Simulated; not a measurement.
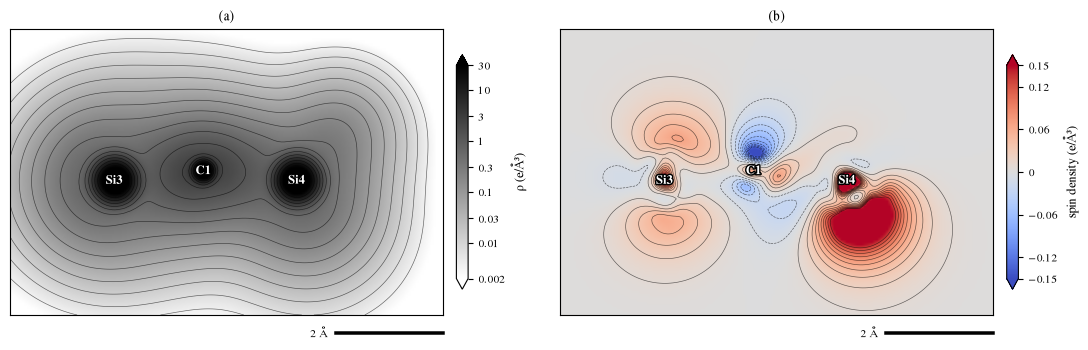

The picture shows: CHFSi₂ (SMILES F[SiH]C#[Si-]) (charge −1, doublet). (a) electron density; (b) spin density on the plane of atoms Si3, C1 and Si4.

Geometry: B3LYP-D3(BJ)/def2-SVPD.

Method: isolated molecule in a Gaussian basis; Kohn-Sham density functional theory, functional PBE0.

Input file:

```
crystal:
  periodic: [false, false, false]
  atoms:
    - {symbol: C, position_ang: [0.027245, -1.020968, 0.305234]}
    - {symbol: F, position_ang: [0.516175, 1.179795, -1.574387]}
    - {symbol: Si, position_ang: [0.349534, -2.488562, 1.041588]}
    - {symbol: Si, position_ang: [-0.235987, 0.665112, -0.136309]}
    - {symbol: H, position_ang: [-1.670768, 1.045963, -0.440326]}
basis:
  gaussian:
    orbitals: def2-TZVPD
total_charge: -1
magnetization:
  spin_polarized: true
  initial_magnetization: 1
hamiltonian:
  xc: pbe0
output:
  forces: true
  orbitals: {seedname: orbitals}
```

Command:

```sh
dft run input.yaml --threads 2 --pin off --max-ram 4350MiB --events-out events.jsonl --progress --plain --runs-dir runs
```

> Read the bonding off the picture.

- Atoms in the plane: C and Si.
- C–Si (1.67 Å): ρ is about 1.2 e/Å³ halfway.
- C–Si (1.76 Å): ρ is about 1.1 e/Å³ halfway.
- The unpaired spin (1 electron) lies mostly on Si4 (about 0.6) and Si3 (about 0.3), in electrons by Hirshfeld's partition.

Timing: the run behind this (5 atoms in its input) took 4.5 s of wall time on 2 threads of Intel Xeon 6975P-C (Granite Rapids). The host was shared, and the program was a development build.
